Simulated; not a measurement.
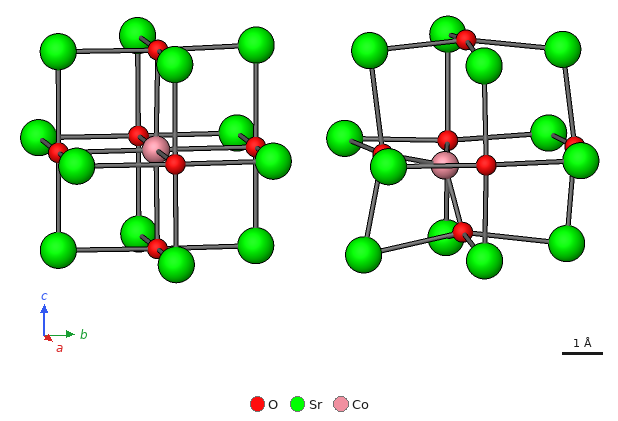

Two geometries of a defect cell of composition O32Sr31Co (cell charge +1), drawn at one scale. One is the start of a relaxation, the other its converged end. A ball-and-stick model of the atoms within 4.2 Å of the atom that moves most (axes of the cell of the calculation (origin shifted)), seen slightly off an axis.

Theory: DFT, PBEsol, PAW, plane waves. Set-up: plane-wave cutoff 420 eV; k-point mesh 1 × 1 × 1; mesh shifted by (0.25, 0.25, 0.25); no spin polarisation; atoms relaxed in a fixed cell; force threshold 0.03 eV/Å; at most 80 steps.

Which geometry has the lower energy?

The right one is the relaxed one. The atom that moves furthest is the Co atom (0.75 Å along [−1 −1 −1]). Largest moves by element: Co 0.75 Å, O 0.45 Å, Sr 0.15 Å. The lattice vectors keep their values. Near-neighbour distances that change, for instance: Co–O 2.563 → 3.337 Å, Co–O 2.536 → 1.762 Å, Co–O 2.641 → 3.336 Å, Co–Sr 3.572 → 3.114 Å. After 12 geometry steps the energy has fallen by 2.479 eV per cell of the calculation. The largest force component goes from 1.3 to 0.0092 eV/Å.

Limits of the set-up: an element that often carries a moment was run without spin polarisation; the cell is charged, on a uniform background, and energies carry no finite-size correction.

The PBEsol relaxation behind this (64 atoms in its input) took 9.1 s of wall time on one NVIDIA GB200 GPU, with 8 threads of Arm Neoverse V2. Command: `dft run in.yaml --threads 8 --pin off --max-ram 118750MiB --runs-dir r --events-out ev --progress --plain --backend cuda --devices 0, --max-vram 170GiB`. The host was shared with other jobs. The program was a development build.
